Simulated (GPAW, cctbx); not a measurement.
# What bonds do to a routine refinement of TiPd₃

TiPd₃, cubic, space group Pm3̄m (No. 221), with a = 3.925 Å. X-ray intensities were simulated from a density by PBE in GPAW (a 450 eV cutoff and 6 × 6 × 6 k-points), with known thermal motion and noise (60,000 counts for the strongest reflection, and 0.5 % on top), and then refined in cctbx with spherical atoms, as is usual. The goodness of fit tells how far the misfit exceeds the noise, for three ranges of the data; d is the spacing of the reflecting planes. On the right, in the same colours: how far the refined displacement parameters U lie from the true ones.

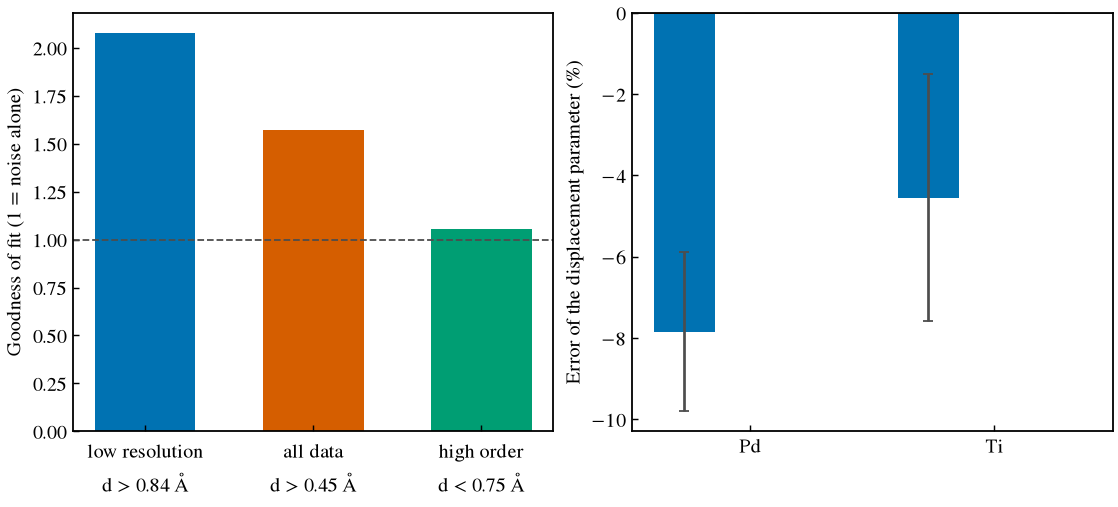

With the low-resolution data alone the goodness of fit is 2.1, with the high-order data 1.1. The shared and shifted outer electrons show at low angles; at high angles the cores do nearly all of the scattering, and they stay spherical. U of Pd comes out 8 % too small from the low-resolution data and right from the high-order data.

The run says nothing on whether this crystal structure is the stable one.

Measured cost of the runs behind these results (TiPd3), on shared hosts:

| program | run | level | atoms | k-mesh | cutoff | hardware | runs | wall time |
| --- | --- | --- | --- | --- | --- | --- | --- | --- |
| GPAW | SCF and density | PBE | 4 | 6×6×6 | 450 eV | 4 MPI ranks of Arm Neoverse N1 | 1 | 19 s |
| cctbx | simulated reflections | – | – | – | – | 1 thread of Arm Neoverse N1 | 1 | 0.39 s |
| cctbx | refinement | – | – | – | – | 1 thread of Arm Neoverse N1 | 3 | 0.5 to 0.53 s each |

Each time is that of one step. Some steps read the files of earlier runs, which need not all be listed here.
